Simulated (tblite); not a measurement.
# CH7PSi (SMILES [SiH3]CP): IPEA1-xTB

What is the vertical singlet–triplet gap of CH7PSi at IPEA1-xTB? 

The calculation is run with tblite 0.8.0.

24 further runs of the same task are left out: 24 set aside as unsound or not needed.

## (1) Starting point

The species is CH7PSi (10 atoms), meant as a singlet with charge 0. As SMILES, `[SiH3]CP`. The shape is that of a GFN2-xTB optimisation. This is one conformer, not always the lowest.

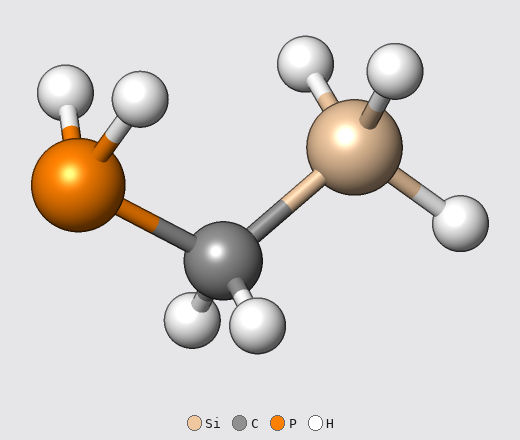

The structure, seen from a chosen angle (silicon light orange, carbon grey, phosphorus orange, hydrogen white).

## (2) Energy and forces at IPEA1-xTB

Input file run.py:

```python
import json
import numpy as np
from tblite.interface import Calculator

symbols = ["Si", "C", "P", "H", "H", "H", "H", "H", "H", "H"]
numbers = np.array([14, 6, 15, 1, 1, 1, 1, 1, 1, 1])
positions = np.array([  # bohr
    [-1.839270, 1.006033, -1.163108],
    [0.319402, -1.668383, -0.077913],
    [2.950543, -0.734385, 2.031097],
    [-3.784479, -0.080049, -2.801840],
    [-0.339168, 2.871325, -2.552037],
    [-2.996558, 2.189474, 1.054807],
    [1.179548, -2.621447, -1.695954],
    [-0.753850, -3.114382, 0.933808],
    [1.524669, 0.794120, 3.641464],
    [3.739182, 1.357693, 0.629676],
])

calc = Calculator("IPEA1-xTB", numbers, positions, charge=0, uhf=0)
calc.set("verbosity", 0)
calc.set("accuracy", 0.1)
calc.add("spin-polarization", 1.0)
res = calc.singlepoint()

print(f"Total energy: {res.get('energy'):.8f} Eh")
eps = np.atleast_2d(res.get("orbital-energies")) * 27.211386
occ = np.atleast_2d(res.get("orbital-occupations"))
filled = occ.sum(axis=0) if eps.shape[0] == 1 else occ[0]
homo = np.nonzero(filled > 0.5)[0].max()
print(f"HOMO {eps[0, homo]:.4f} eV")
if homo + 1 < eps.shape[1]:
    print(f"LUMO {eps[0, homo + 1]:.4f} eV, gap {eps[0, homo + 1] - eps[0, homo]:.4f} eV")
mu = res.get("dipole") * 2.541746
print(f"dipole: {np.linalg.norm(mu):.4f} D, components " + " ".join(f"{c:.4f}" for c in mu))
q = res.get("charges")
g = res.get("gradient")
print("atom     charge      dE/dx        dE/dy        dE/dz   (Eh/bohr)")
for i, s in enumerate(symbols):
    print(f"{s:<2}{i + 1:<3} {q[i]:9.4f} {g[i, 0]:12.7f} {g[i, 1]:12.7f} {g[i, 2]:12.7f}")
print(f"gradient norm {np.linalg.norm(g):.6f} Eh/bohr")
out = {k: np.asarray(res.get(k)).tolist() for k in ("energy", "gradient", "charges", "dipole", "orbital-energies", "orbital-occupations")}
out.update(symbols=symbols, positions=(positions * 0.529177210903).tolist())
json.dump(out, open("results.json", "w"))
```

On the command line:

```bash
$ python run.py
```

Standard output:

```text
Total energy: -10.76877664 Eh
HOMO -11.3275 eV
LUMO -6.1314 eV, gap 5.1961 eV
dipole: 0.9290 D, components -0.7456 0.2246 -0.5065
atom     charge      dE/dx        dE/dy        dE/dz   (Eh/bohr)
Si1      0.1366   -0.0007510   -0.0054687   -0.0015804
C 2     -0.0929    0.0196041   -0.0010058    0.0142297
P 3     -0.0345   -0.0031396   -0.0284366   -0.0076508
H 4     -0.0526   -0.0082610   -0.0072190   -0.0074604
H 5     -0.0505    0.0083926    0.0088831   -0.0070585
H 6     -0.0505   -0.0055413    0.0053123    0.0118569
H 7      0.0551   -0.0024940    0.0049993    0.0012145
H 8      0.0551   -0.0005429    0.0054962   -0.0014680
H 9      0.0171   -0.0075771    0.0077138    0.0043115
H 10     0.0171    0.0003100    0.0097254   -0.0063945
gradient norm 0.049081 Eh/bohr
```

Wall time 0.22 s (1 thread of Intel Xeon at 2.70GHz, shared host).

## (3) The triplet, same level

Input file run.py:

```python
# IPEA1-xTB energy and gradient with ASE
import json
import numpy as np
from ase import Atoms
from ase.units import Bohr
from tblite.ase import TBLite
from ase.units import kcal, mol as mol_
from ase.units import Debye

molecule = Atoms(["Si", "C", "P", "H", "H", "H", "H", "H", "H", "H"], positions=Bohr * np.array([
    [-1.839270, 1.006033, -1.163108],
    [0.319402, -1.668383, -0.077913],
    [2.950543, -0.734385, 2.031097],
    [-3.784479, -0.080049, -2.801840],
    [-0.339168, 2.871325, -2.552037],
    [-2.996558, 2.189474, 1.054807],
    [1.179548, -2.621447, -1.695954],
    [-0.753850, -3.114382, 0.933808],
    [1.524669, 0.794120, 3.641464],
    [3.739182, 1.357693, 0.629676],
]))
start = molecule.get_positions()

molecule.calc = TBLite(
    method="IPEA1-xTB",
    multiplicity=3,
    accuracy=0.1,
    spin_polarization=1.0,
)
print(f"E: {molecule.get_potential_energy() / (kcal / mol_):.6f} kcal/mol")
print(f"Dipole: {np.linalg.norm(molecule.get_dipole_moment()) / Debye:.4f} D")
for a, q in zip(molecule, molecule.get_charges()):
    print(f"{a.symbol}{a.index + 1} {q:+.4f}")
print("Forces (eV/angstrom):")
for a, F in zip(molecule, molecule.get_forces()):
    print(f"{a.symbol:<2} {F[0]:11.6f} {F[1]:11.6f} {F[2]:11.6f}")
json.dump(dict(energy=molecule.get_potential_energy(), forces=molecule.get_forces().tolist(), dipole=molecule.get_dipole_moment().tolist(), charges=molecule.get_charges().tolist(),
               symbols=molecule.get_chemical_symbols(), start=start.tolist(), final=molecule.positions.tolist()), open("results.json", "w"))
```

On the command line:

```bash
$ python run.py
```

Standard output:

```text
------------------------------------------------------------
  cycle        total energy    energy error   density error
------------------------------------------------------------
      1     -10.54850953173  -1.0679697E+01   2.7585278E-01
      2     -10.49885561862   4.9653913E-02   1.6839531E-01
      3     -10.05709879585   4.4175682E-01   2.2736690E-01
      4     -10.57008810401  -5.1298931E-01   4.7424522E-02
      5     -10.58319256124  -1.3104457E-02   1.8970032E-02
      6     -10.58414268892  -9.5012768E-04   1.3079978E-02
      7     -10.58420418399  -6.1495070E-05   7.1067788E-03
      8     -10.58450069303  -2.9650905E-04   1.8398358E-03
      9     -10.58450354197  -2.8489368E-06   1.0054813E-03
     10     -10.58451094952  -7.4075524E-06   1.5337703E-04
     11     -10.58451104248  -9.2963674E-08   7.5509279E-05
     12     -10.58451106423  -2.1748896E-08   4.1551029E-05
     13     -10.58451107712  -1.2881751E-08   5.3401932E-06
     14     -10.58451107717  -5.9570127E-11   3.0078544E-06
     15     -10.58451107718  -2.8634872E-12   2.4309566E-06
     16     -10.58451107722  -4.0177639E-11   7.8857068E-07
------------------------------------------------------------

 total:                                   0.012 sec
E: -6641.880977 kcal/mol
Dipole: 0.9375 D
Si1 +0.1133
C2 -0.0678
P3 +0.0199
H4 -0.0613
H5 -0.0608
H6 -0.0609
H7 +0.0282
H8 +0.0283
H9 +0.0306
H10 +0.0306
Forces (eV/angstrom):
Si   -0.559164    0.552965   -0.306616
C    -0.116355   -1.144424   -0.299722
P     0.358278    2.441416    0.719521
H     0.425395    0.645960    0.435529
H    -0.562366   -0.478142    0.420866
H     0.302022   -0.256392   -0.752545
H    -0.126833   -0.098269   -0.305498
H    -0.307084   -0.144064   -0.059427
H     0.176066   -0.788840    0.233015
H     0.410039   -0.730210   -0.085124
```

Wall time 0.19 s (1 thread of Intel Xeon at 2.70GHz, shared host).

## (4) Results

Level: IPEA1-xTB.

| quantity | value |
| --- | --- |
| singlet: total energy | -10.76878 Eh |
| singlet: dipole moment | 0.93 D |
| singlet: HOMO energy | -11.33 eV |
| singlet: LUMO energy | -6.13 eV |
| singlet: HOMO–LUMO gap | 5.20 eV |
| singlet: largest force on an atom | 1.523 eV/Å |
| triplet: total energy | -10.58451 Eh |
| triplet: dipole moment | 0.94 D |
| triplet: largest force on an atom | 2.570 eV/Å |
| vertical energy of the triplet above the singlet | 5.014 eV |

At this shape the triplet lies 5.01 eV (116 kcal/mol) above the singlet. The largest force (singlet) is 1.52 eV/Å: the shape isn't a stationary point for this species at this level.
